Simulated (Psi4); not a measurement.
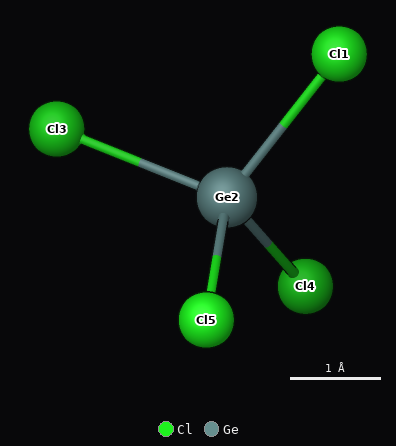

Figure 1. The input geometry (ball-and-stick view, seen at a tilt; atoms are numbered from 1 in the order of the input). Sticks mark near contacts. Bond lengths as drawn: Cl–Ge 2.12 Å.

# Geometry relaxation of GeCl₄

GeCl₄, computed with BP86/6-311G**, RKS (Psi4 1.11).

The geometry comes from this level: PBE0-D4/def2-TZVP.

## What the program printed
```
gradient() will perform analytic gradient computation.

   => Loading Basis Set <=

    Name: 6-311G**
    Role: ORBITAL
    Keyword: BASIS

         ---------------------------------------------------------
                                   SCF
                              RKS Reference
                        1 Threads,   1525 MiB Core
         ---------------------------------------------------------

  ==> Geometry <==

    Molecular point group: c1
    Full point group: C1

    Geometry (in Angstrom), charge = 0, multiplicity = 1:

       Center              X                  Y                   Z               Mass
    ------------   -----------------  -----------------  -----------------  -----------------
         CL          -1.005671360060    -0.083418147990     1.898982867727    34.968852682000
         GE           0.000148360726    -0.000073013781     0.000091657408    73.921177761000
         CL           1.657482594789    -1.368947964720     0.006210517176    34.968852682000
         CL          -1.373302817281    -0.544451133217    -1.562567997506    34.968852682000
         CL           0.721177960608     1.996971590845    -0.342819143355    34.968852682000

  Running in c1 symmetry.

  Rotational constants: A =      0.03911  B =      0.03910  C =      0.03909 [cm^-1]
  Rotational constants: A =   1172.39693  B =   1172.08264  C =   1171.82895 [MHz]
  Nuclear repulsion =  796.815362855082640

  Charge       = 0
  Multiplicity = 1
  Electrons    = 100
  Nalpha       = 50
  Nbeta        = 50

  ==> Algorithm <==

  SCF Algorithm Type is DF.
  DIIS enabled.
  MOM disabled.
  Fractional occupation disabled.
  Guess Type is SAD.
  Energy threshold   = 1.00e-08
  Density threshold  = 1.00e-08
  Integral threshold = 1.00e-12

  ==> Primary Basis <==

  Basis Set: 6-311G**
    Blend: 6-311G**
    Number of shells: 66
    Number of basis functions: 148
    Number of Cartesian functions: 155
    Spherical Harmonics?: true
    Max angular momentum: 2

  ==> DFT Potential <==

   => LibXC <=

    Version 7.1.2

   => Composite Functional: BP86 <=

    BP86 GGA Exchange-Correlation Functional

    Deriv               =              1
    GGA                 =           TRUE
    Meta                =          FALSE

    Exchange Hybrid     =          FALSE
    MP2 Hybrid          =          FALSE

   => Exchange Functionals <=

    1.0000     XC_GGA_X_B88

   => Correlation Functionals <=

    1.0000     XC_GGA_C_P86

   => LibXC Density Thresholds  <==

    XC_GGA_C_P86:  1.00E-15
    XC_GGA_X_B88:  1.00E-15

   => Molecular Quadrature <=

    Radial Scheme          =       TREUTLER
    Pruning Scheme         =           NONE
    Nuclear Scheme         =       TREUTLER

    Blocking Scheme        =         OCTREE
    BS radius alpha        =              1
    Pruning alpha          =              1
    Radial Points          =             75
    Spherical Points       =            302
    Total Points           =         106351
    Total Blocks           =            904
    Max Points             =            255
    Max Functions          =            116
    Weights Tolerance      =       1.00E-15

   => Loading Basis Set <=

    Name: DEF2-UNIVERSAL-JKFIT
    Role: JKFIT
    Keyword: DF_BASIS_SCF

  ==> Integral Setup <==

  DFHelper Memory: AOs need 0.118 GiB; user supplied 0.877 GiB.
  SCF_SUBTYPE=INCORE selected. In-core MEM_DF algorithm will be used.
  Using in-core AOs.

  ==> MemDFJK: Density-Fitted J/K Matrices <==

    J tasked:                   Yes
    K tasked:                    No
    wK tasked:                   No
    Memory [MiB]:               898
    Algorithm:                 Core
    Schwarz Cutoff:           1E-12
    Mask sparsity (%):      14.9196
    Fitting Condition:        1E-10

   => Auxiliary Basis Set <=

  Basis Set: DEF2-UNIVERSAL-JKFIT
    Blend: DEF2-UNIVERSAL-JKFIT
    Number of shells: 212
    Number of basis functions: 778
    Number of Cartesian functions: 991
    Spherical Harmonics?: true
    Max angular momentum: 5

  Cached 100.0% of DFT collocation blocks in 0.241 [GiB].

  Minimum eigenvalue in the overlap matrix is 1.2915701094E-02.
  Reciprocal condition number of the overlap matrix is 2.9686139795E-03.
    Using symmetric orthogonalization.

  ==> Pre-Iterations <==

  SCF Guess: Superposition of Atomic Densities via on-the-fly atomic UHF (no occupation information).

   -------------------------
    Irrep   Nso     Nmo
   -------------------------
     A        148     148
   -------------------------
    Total     148     148
   -------------------------

  ==> Iterations <==

                           Total Energy        Delta E     RMS |[F,P]|

   @DF-RKS iter SAD: -3915.45743725564398   -3.91546e+03   0.00000e+00
   @DF-RKS iter   1: -3916.60727949468765   -1.14984e+00   2.36035e-02 ADIIS/DIIS
   @DF-RKS iter   2: -3902.70163759144953    1.39056e+01   7.24364e-02 ADIIS/DIIS
   @DF-RKS iter   3: -3917.86168570277459   -1.51600e+01   1.39597e-02 ADIIS/DIIS
   @DF-RKS iter   4: -3918.41069678700796   -5.49011e-01   6.89081e-04 ADIIS/DIIS
   @DF-RKS iter   5: -3918.40554221857019    5.15457e-03   9.04258e-04 ADIIS/DIIS
   @DF-RKS iter   6: -3918.41518162942157   -9.63941e-03   1.01489e-04 ADIIS/DIIS
   @DF-RKS iter   7: -3918.41529810080692   -1.16471e-04   1.76192e-05 DIIS
   @DF-RKS iter   8: -3918.41530086227795   -2.76147e-06   2.20456e-06 DIIS
   @DF-RKS iter   9: -3918.41530091887034   -5.65924e-08   1.95531e-07 DIIS
   @DF-RKS iter  10: -3918.41530091896766   -9.73159e-11   1.76738e-07 DIIS
   @DF-RKS iter  11: -3918.41530091936374   -3.96085e-10   5.46660e-09 DIIS
  Energy and wave function converged.

  ==> Post-Iterations <==

   Electrons on quadrature grid:
      Ntotal   =  100.0000000670 ; deviation = 6.697e-08

    Orbital Energies [Eh]
    ---------------------

    Doubly Occupied:

       1A   -397.288215     2A   -100.783802     3A   -100.783719
       4A   -100.783701     5A   -100.783693     6A    -49.306172
       7A    -43.918554     8A    -43.918554     9A    -43.918552
      10A     -9.228694    11A     -9.228601    12A     -9.228577
      13A     -9.228564    14A     -7.053835    15A     -7.053740
      16A     -7.053738    17A     -7.053712    18A     -7.044501
      19A     -7.044498    20A     -7.044415    21A     -7.044400
      22A     -7.044384    23A     -7.044384    24A     -7.044373
      25A     -7.044371    26A     -6.099113    27A     -4.315524
      28A     -4.315517    29A     -4.315516    30A     -1.219940
      31A     -1.219913    32A     -1.219905    33A     -1.217397
      34A     -1.217377    35A     -0.822716    36A     -0.780502
      37A     -0.780390    38A     -0.780365    39A     -0.536509
      40A     -0.413238    41A     -0.413170    42A     -0.413155
      43A     -0.337681    44A     -0.337672    45A     -0.331576
      46A     -0.331565    47A     -0.331539    48A     -0.311081
      49A     -0.311071    50A     -0.311040

    Virtual:

      51A     -0.149245    52A     -0.040435    53A     -0.040403
      54A     -0.040315    55A      0.099774    56A      0.099789
      57A      0.099799    58A      0.119753    59A      0.181943
      60A      0.182000    61A      0.182016    62A      0.224333
      63A      0.225476    64A      0.225477    65A      0.235465
      66A      0.235478    67A      0.285051    68A      0.285083
      69A      0.285102    70A      0.313774    71A      0.313782
      72A      0.313808    73A      0.468261    74A      0.468351
      75A      0.468530    76A      0.679848    77A      0.679884
      78A      0.679899    79A      0.748739    80A      0.748750
      81A      0.748790    82A      0.766469    83A      0.766481
      84A      0.766691    85A      0.766738    86A      0.766768
      87A      0.767303    88A      0.767313    89A      0.767354
      90A      0.786396    91A      0.841977    92A      0.841996
      93A      0.842008    94A      0.944542    95A      0.944571
      96A      0.946499    97A      0.946538    98A      0.946589
      99A      1.040398   100A      1.152665   101A      1.152698
     102A      1.152711   103A      2.012213   104A      2.012249
     105A      2.012309   106A      2.025268   107A      2.025284
     108A      2.063223   109A      2.063271   110A      2.063289
     111A      2.100123   112A      2.144770   113A      2.145059
     114A      2.145273   115A      2.236474   116A      2.236511
     117A      2.313991   118A      2.314080   119A      2.314270
     120A      4.278737   121A      4.278776   122A      4.278984
     123A      5.200463   124A      9.375562   125A      9.375595
     126A      9.375604   127A      9.492968   128A     25.222095
     129A     25.222173   130A     25.222270   131A     25.247458
     132A     25.247510   133A     25.348539   134A     25.348698
     135A     25.348806   136A     25.580319   137A     25.714110
     138A     25.714261   139A     25.714576   140A     43.383820
     141A    214.569050   142A    214.569076   143A    214.569115
     144A    214.707120   145A    223.375139   146A    223.375169
     147A    223.375332   148A    841.420968

    Final Occupation by Irrep:
              A
    DOCC [    50 ]
    NA   [    50 ]
    NB   [    50 ]

  @DF-RKS Final Energy: -3918.41530091936374

   => Energetics <=

    Nuclear Repulsion Energy =            796.8153628550826397
    One-Electron Energy =               -7023.3457747405900591
    Two-Electron Energy =                2500.5882844608222513
    DFT Exchange-Correlation Energy =    -192.4731734946784059
    Empirical Dispersion Energy =           0.0000000000000000
    VV10 Nonlocal Energy =                  0.0000000000000000
    Total Energy =                      -3918.4153009193637445

Computation Completed

Properties will be evaluated at   0.000000,   0.000000,   0.000000 [a0]

Properties computed using the SCF density matrix

 Multipole Moments:

 ------------------------------------------------------------------------------------
     Multipole            Electronic (a.u.)      Nuclear  (a.u.)        Total (a.u.)
 ------------------------------------------------------------------------------------

 L = 1.  Multiply by 2.5417464519 to convert [e a0] to [Debye]
 Dipole X            :          0.0024462           -0.0011037            0.0013425
 Dipole Y            :         -0.0019294            0.0005432           -0.0013862
 Dipole Z            :          0.0010892           -0.0006818            0.0004074
 Magnitude           :                                                    0.0019723

 ------------------------------------------------------------------------------------

	total time  =          3 seconds =       0.05 minutes

         ------------------------------------------------------------
                                   SCF GRAD
         ------------------------------------------------------------

  ==> Geometry <==

    Molecular point group: c1
    Full point group: C1

    Geometry (in Angstrom), charge = 0, multiplicity = 1:

       Center              X                  Y                   Z               Mass
    ------------   -----------------  -----------------  -----------------  -----------------
         CL          -1.005671360060    -0.083418147990     1.898982867727    34.968852682000
         GE           0.000148360726    -0.000073013781     0.000091657408    73.921177761000
         CL           1.657482594789    -1.368947964720     0.006210517176    34.968852682000
         CL          -1.373302817281    -0.544451133217    -1.562567997506    34.968852682000
         CL           0.721177960608     1.996971590845    -0.342819143355    34.968852682000

  Nuclear repulsion =  796.815362855082640

  ==> Basis Set <==

  Basis Set: 6-311G**
    Blend: 6-311G**
    Number of shells: 66
    Number of basis functions: 148
    Number of Cartesian functions: 155
    Spherical Harmonics?: true
    Max angular momentum: 2

  ==> DFJKGrad: Density-Fitted SCF Gradients <==

    Gradient:                    1
    J tasked:                  Yes
    K tasked:                   No
    wK tasked:                  No
    Integrals threads:           1
    Memory [MiB]:             1144
    Schwarz Cutoff:          1E-12
    Fitting Condition:       1E-10

   => Auxiliary Basis Set <=

  Basis Set: DEF2-UNIVERSAL-JKFIT
    Blend: DEF2-UNIVERSAL-JKFIT
    Number of shells: 212
    Number of basis functions: 778
    Number of Cartesian functions: 991
    Spherical Harmonics?: true
    Max angular momentum: 5

  ==> DFT Potential <==

   => LibXC <=

    Version 7.1.2

   => Composite Functional: BP86 <=

    BP86 GGA Exchange-Correlation Functional

    Deriv               =              1
    GGA                 =           TRUE
    Meta                =          FALSE

    Exchange Hybrid     =          FALSE
    MP2 Hybrid          =          FALSE

   => Exchange Functionals <=

    1.0000     XC_GGA_X_B88

   => Correlation Functionals <=

    1.0000     XC_GGA_C_P86

   => LibXC Density Thresholds  <==

    XC_GGA_C_P86:  1.00E-15
    XC_GGA_X_B88:  1.00E-15

   => Molecular Quadrature <=

    Radial Scheme          =       TREUTLER
    Pruning Scheme         =           NONE
    Nuclear Scheme         =       TREUTLER

    Blocking Scheme        =         OCTREE
    BS radius alpha        =              1
    Pruning alpha          =              1
    Radial Points          =             75
    Spherical Points       =            302
    Total Points           =         106351
    Total Blocks           =            904
    Max Points             =            255
    Max Functions          =            116
    Weights Tolerance      =       1.00E-15

  -Total Gradient:
     Atom            X                  Y                   Z
    ------   -----------------  -----------------  -----------------
       1        0.000128289574    -0.000120702454     0.000001569050
       2        0.000176156757    -0.000197691159     0.000030922782
       3       -0.000210042746     0.000134993511     0.000030007744
       4       -0.000034537547     0.000010063298    -0.000251273730
       5        0.000098798164     0.000013114538     0.000127233817

	total time  =          2 seconds =       0.03 minutes
```

## Standard output
```
Step[ FC]     Time          Energy          fmax
BFGSLineSearch:    0[  0] 00:54:23  -106625.468855       0.6430
BFGSLineSearch:    1[  2] 00:54:38  -106625.511357       0.0137
converged: True
Cl    -1.005808    -0.083368     1.898916
Ge     0.000012    -0.000023     0.000025
Cl     1.657346    -1.368898     0.006144
Cl    -1.373439    -0.544401    -1.562635
Cl     0.721042     1.997021    -0.342886
```

## Trajectory as extended XYZ (Å, eV, eV/Å), 3 frames, from step=0 to step=2
```
5
Properties=species:S:1:pos:R:3:forces:R:3 step=0 energy=-106625.46972
Cl   -0.9892   -0.0816    1.8686   -0.3058  -0.0329   0.5572
Ge    0.0001    0.0000    0.0001   -0.0014   0.0003  -0.0014
Cl    1.6315   -1.3474    0.0060    0.4760  -0.3962   0.0034
Cl   -1.3514   -0.5357   -1.5372   -0.4056  -0.1609  -0.4677
Cl    0.7090    1.9647   -0.3375    0.2212   0.5955  -0.0995
5
Properties=species:S:1:pos:R:3:forces:R:3 step=1 energy=-106625.48530
Cl   -1.0195   -0.0850    1.9245    0.2105   0.0137  -0.3998
Ge    0.0002   -0.0001    0.0001   -0.0130   0.0167  -0.0012
Cl    1.6794   -1.3871    0.0065   -0.3338   0.2788   0.0002
Cl   -1.3917   -0.5518   -1.5838    0.2886   0.1281   0.3342
Cl    0.7314    2.0241   -0.3473   -0.1664  -0.4326   0.0769
5
Properties=species:S:1:pos:R:3:forces:R:3 step=2 energy=-106625.51223
Cl   -1.0057   -0.0834    1.8990   -0.0066   0.0062  -0.0001
Ge    0.0002   -0.0001    0.0001   -0.0091   0.0102  -0.0016
Cl    1.6575   -1.3690    0.0062    0.0108  -0.0069  -0.0015
Cl   -1.3733   -0.5445   -1.5626    0.0018  -0.0005   0.0129
Cl    0.7212    1.9970   -0.3428   -0.0051  -0.0007  -0.0065
```

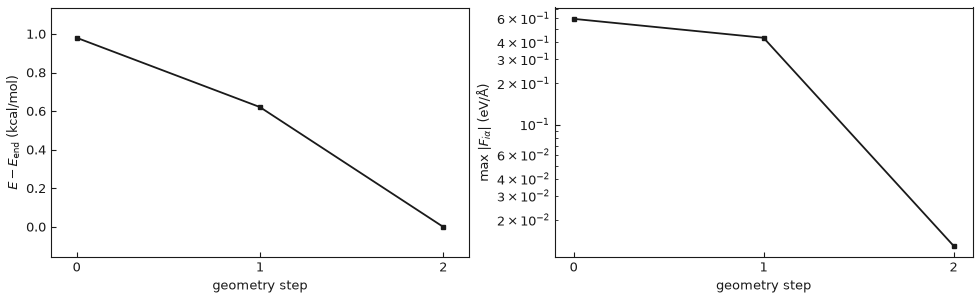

Figure 2. Progress of the relaxation, step by step (steps are counted from 0).

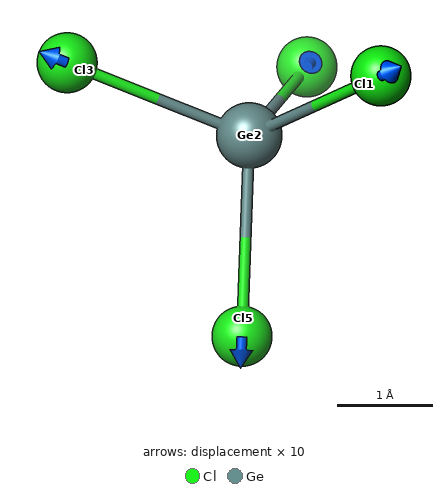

Figure 3. The starting structure with the displacements as blue arrows, magnified 10 times (ball-and-stick view, seen at a tilt). The two geometries are laid on each other by the best rigid fit. The largest moves after the best rigid fit, 0.035 Å, are those of Cl1, Cl4 and Cl5. Ge stays in place. Among the contacts that change: Cl1–Ge2 2.116 → 2.150 Å. Over 2 geometry steps the energy falls by 0.98 kcal/mol. The largest force component goes from 0.6 to 0.013 eV/Å. (Atoms are counted from 1 in the order of the input.)

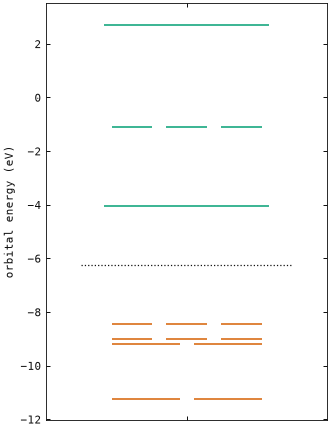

Figure 4. Orbital energies near the frontier; the dotted line parts filled from empty levels, and levels within 0.02 eV of each other stand side by side. Highest filled −8.46 eV, lowest empty −4.06 eV, 4.40 eV apart.

This output came from the following input.

## Input file (cl4ge_ase.py)
```python
import numpy as np
from ase.calculators.psi4 import Psi4
from ase.io import read
from ase.optimize import BFGSLineSearch

mol = read('cl4ge.xyz')
calc = Psi4(atoms=mol, method='bp86', basis='6-311G**', memory='1600MB', num_threads=1, charge=0, multiplicity=1, label='cl4ge')
calc.psi4.set_options({'df_basis_scf': 'def2-universal-jkfit'})
mol.calc = calc

opt = BFGSLineSearch(mol)
done = opt.run(fmax=0.02, steps=60)
print('converged:', done)
for s, p in zip(mol.symbols, mol.positions):
    print(f'{s:2s} {p[0]:12.6f} {p[1]:12.6f} {p[2]:12.6f}')
```

## File cl4ge.xyz
```
5
Cl4Ge
Cl    -0.989190    -0.081580     1.868640
Ge     0.000090    -0.000040     0.000100
Cl     1.631480    -1.347370     0.005960
Cl    -1.351400    -0.535660    -1.537220
Cl     0.709020     1.964660    -0.337480
```

Command:
```bash
python cl4ge_ase.py
```

## Results in brief

```tsv
quantity	value
outcome	converged
total energy	−3918.415301 hartree
basis functions	148
HOMO	−8.46 eV
LUMO	−4.06 eV
dipole moment	0.01 D
hardware	1 thread of AMD EPYC (Zen 5), 32 GiB of memory available, shared host
wall time	21 s
peak memory	0.7 GiB
```
